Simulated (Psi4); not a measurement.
# [SiF3]− (SMILES F[Si-](F)F) at wB97M-V/aug-cc-pVDZ

What is the vertical singlet–triplet gap of [SiF3]− at wB97M-V/aug-cc-pVDZ? 

The results are computed with Psi4 1.11.

## 1. The system as given

The species is [SiF3]− (4 atoms), meant as a singlet with charge -1. SMILES: `F[Si-](F)F`. The shape is that of a GFN2-xTB optimisation.

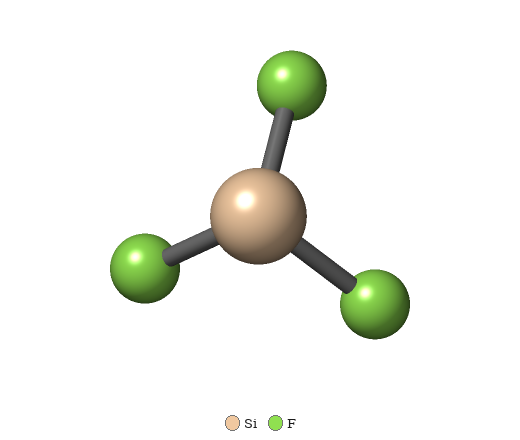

Viewed from a chosen angle; silicon light orange, fluorine green.

## 2. The energy at wB97M-V/aug-cc-pVDZ

f3si.json reads:

```json
{
 "schema_name": "qcschema_input",
 "schema_version": 1,
 "molecule": {
  "schema_name": "qcschema_molecule",
  "schema_version": 2,
  "symbols": ["Si", "F", "F", "F"],
  "geometry": [-0.00844708, 0.01090372, 1.29455688, 2.69911472, -0.05850592, -0.40997608, -1.29882766, 2.36263009, -0.4588444, -1.39183998, -2.31502789, -0.4257553],
  "molecular_charge": -1,
  "molecular_multiplicity": 1,
  "fix_symmetry": "c1"
 },
 "driver": "energy",
 "model": {
  "method": "wb97m-v",
  "basis": "aug-cc-pVDZ"
 },
 "keywords": {
  "puream": true,
  "e_convergence": 1e-09,
  "d_convergence": 1e-08,
  "scf_type": "pk",
  "dft_radial_points": 99,
  "dft_spherical_points": 590
 }
}
```

On the command line:

```console
$ psi4 --qcschema f3si.json -n 1 --memory 1600MB
```

stdout:

```text
[...]
  Running in c1 symmetry.
[...]
  Nuclear repulsion =  169.961164019068690
[...]
  Multiplicity = 1
[...]
  Nalpha       = 21
  Nbeta        = 21
[...]
    Number of basis functions: 96
[...]
   @RKS iter   1:  -589.04694576119527   -9.39295e-01   6.86336e-03 DIIS/ADIIS
[...]
   @RKS iter  11:  -589.20703263030168   -6.48015e-12   4.73548e-09 DIIS
[...]
    Orbital Energies [Eh]
    ---------------------
    Doubly Occupied:
       1A    -66.281034     2A    -24.693449     3A    -24.693076
       4A    -24.692780     5A     -5.290838     6A     -3.606077
       7A     -3.606066     8A     -3.601439     9A     -1.105839
      10A     -1.076685    11A     -1.076069    12A     -0.461635
      13A     -0.374124    14A     -0.373920    15A     -0.352159
      16A     -0.326419    17A     -0.326310    18A     -0.291679
      19A     -0.291371    20A     -0.282704    21A     -0.123014
[...]
  @RKS Final Energy:  -589.20703263030168
   => Energetics <=
    Nuclear Repulsion Energy =            169.9611640190686899
    One-Electron Energy =               -1167.8527354867896975
    Two-Electron Energy =                 447.8256254672308501
    DFT Exchange-Correlation Energy =     -39.3155108504558726
    Empirical Dispersion Energy =           0.0000000000000000
    VV10 Nonlocal Energy =                  0.1744242206443725
    Total Energy =                       -589.2070326303016827
[...]
 Multipole Moments:
 ------------------------------------------------------------------------------------
     Multipole            Electronic (a.u.)      Nuclear  (a.u.)        Total (a.u.)
 ------------------------------------------------------------------------------------
 L = 1.  Multiply by 2.5417464519 to convert [e a0] to [Debye]
 Dipole X            :          0.0121523           -0.0056406            0.0065116
 Dipole Y            :         -0.0062013            0.0072811            0.0010798
 Dipole Z            :         -1.0032472            0.8644599           -0.1387873
 Magnitude           :                                                    0.1389441
[...]
```

The result, in JSON:

```text
{
 "driver": "energy",
 "model": {
  "method": "wb97m-v",
  "basis": "aug-cc-pVDZ"
 },
 "success": true,
 "return_result": -589.2070326303017,
 "properties": {
  "calcinfo_nbasis": 96,
  "calcinfo_nmo": 96,
  "calcinfo_nalpha": 21,
  "calcinfo_nbeta": 21,
  "calcinfo_natom": 4,
  "nuclear_repulsion_energy": 169.9611640190687,
  "return_energy": -589.2070326303017,
  "scf_one_electron_energy": -1167.8527354867897,
  "scf_two_electron_energy": 447.82562546723085,
  "scf_vv10_energy": 0.17442422064437255,
  "scf_xc_energy": -39.31551085045587,
  "scf_dipole_moment": [0.006511646259694359, 0.0010797669340134597, -0.13878725982501283],
  "scf_total_energy": -589.2070326303017,
  "scf_iterations": 11
 }
}
```

Wall time 81 s (1 thread of Intel Xeon Platinum 8259CL at 2.50GHz (Skylake/Cascade Lake), shared host); peak memory 1 GiB.

## 3. The triplet

run_ase.py reads:

```python
import numpy as np
from ase.calculators.psi4 import Psi4
from ase import Atoms

mol = Atoms(['Si', 'F', 'F', 'F'], positions=[
    [-0.004470, 0.005770, 0.685050],
    [1.428310, -0.030960, -0.216950],
    [-0.687310, 1.250250, -0.242810],
    [-0.736530, -1.225060, -0.225300],
])
calc = Psi4(atoms=mol, method='wb97m-v', basis='aug-cc-pVDZ', memory='1600MB', num_threads=1, charge=-1, multiplicity=3, label='psi4-calc', reference='uks')
calc.psi4.set_options({'puream': True, 'e_convergence': 1e-09, 'd_convergence': 1e-08, 'scf_type': 'pk', 'dft_radial_points': 99, 'dft_spherical_points': 590, 'maxiter': 200})
mol.calc = calc

print(f'energy: {mol.get_potential_energy():.6f} eV')
```

On the command line:

```console
$ python run_ase.py
```

psi4-calc.dat:

```text
[...]
  Running in c1 symmetry.
[...]
  Nuclear repulsion =  169.961163950126291
[...]
  Multiplicity = 3
[...]
  Nalpha       = 22
  Nbeta        = 20
[...]
    Number of basis functions: 96
[...]
   @UKS iter   1:  -588.87692344570758   -7.69273e-01   6.84545e-03 ADIIS/DIIS
[...]
   @UKS iter  31:  -589.05034026827570   -7.73070e-12   7.10005e-09 DIIS
[...]
   @S^2 Observed:                2.001174294E+00
[...]
    Orbital Energies [Eh]
    ---------------------
    Alpha Occupied:
       1A    -66.396858     2A    -24.749944     3A    -24.749509
       4A    -24.746232     5A     -5.399713     6A     -3.716203
       7A     -3.714910     8A     -3.713758     9A     -1.159896
      10A     -1.131072    11A     -1.128642    12A     -0.523110
      13A     -0.429762    14A     -0.429320    15A     -0.408315
      16A     -0.378371    17A     -0.377678    18A     -0.341983
      19A     -0.340259    20A     -0.332350    21A     -0.235119
      22A      0.027363
    Alpha Virtual:
      23A      0.150765    24A      0.153982    25A      0.183160
[...]
  @UKS Final Energy:  -589.05034026827570
   => Energetics <=
    Nuclear Repulsion Energy =            169.9611639501262914
    One-Electron Energy =               -1165.0647010729480826
    Two-Electron Energy =                 445.1103790113868399
    DFT Exchange-Correlation Energy =     -39.2312750298207575
    Empirical Dispersion Energy =           0.0000000000000000
    VV10 Nonlocal Energy =                  0.1740928729799309
    Total Energy =                       -589.0503402682757041
[...]
 Multipole Moments:
 ------------------------------------------------------------------------------------
     Multipole            Electronic (a.u.)      Nuclear  (a.u.)        Total (a.u.)
 ------------------------------------------------------------------------------------
 L = 1.  Multiply by 2.5417464519 to convert [e a0] to [Debye]
 Dipole X            :         -0.0502849           -0.0056406           -0.0559256
 Dipole Y            :         -0.0850999            0.0072811           -0.0778188
 Dipole Z            :         -1.3013751            0.8644599           -0.4369151
 Magnitude           :                                                    0.4473011
[...]
```

The script printed:

```text
energy: -16028.876197 eV
```

Wall time 3.9 min (1 thread of Intel Xeon Platinum 8259CL at 2.50GHz (Skylake/Cascade Lake), shared host); peak memory 1 GiB.

## 4. Summary of results

At wB97M-V/aug-cc-pVDZ:

| quantity | value |
| --- | --- |
| singlet: total energy | -589.20703 Eh |
| singlet: HOMO energy | -3.35 eV |
| singlet: LUMO energy | 4.43 eV |
| singlet: HOMO–LUMO gap (to an unbound level, set by the basis) | 7.78 eV |
| triplet: total energy | -589.05034 Eh |
| triplet: HOMO energy (highest over α and β) | 0.74 eV |
| triplet: LUMO energy (lowest over α and β) | 1.73 eV |
| triplet: ⟨S²⟩ | 2.001 |
| vertical energy of the triplet above the singlet | 4.264 eV |

What this shows: At this shape the triplet lies 4.26 eV (98 kcal/mol) above the singlet. For an anion a state so high probably lies above electron detachment. The HOMO (triplet) lies at positive energy, 0.74 eV; only total energies tell whether the electron is bound.
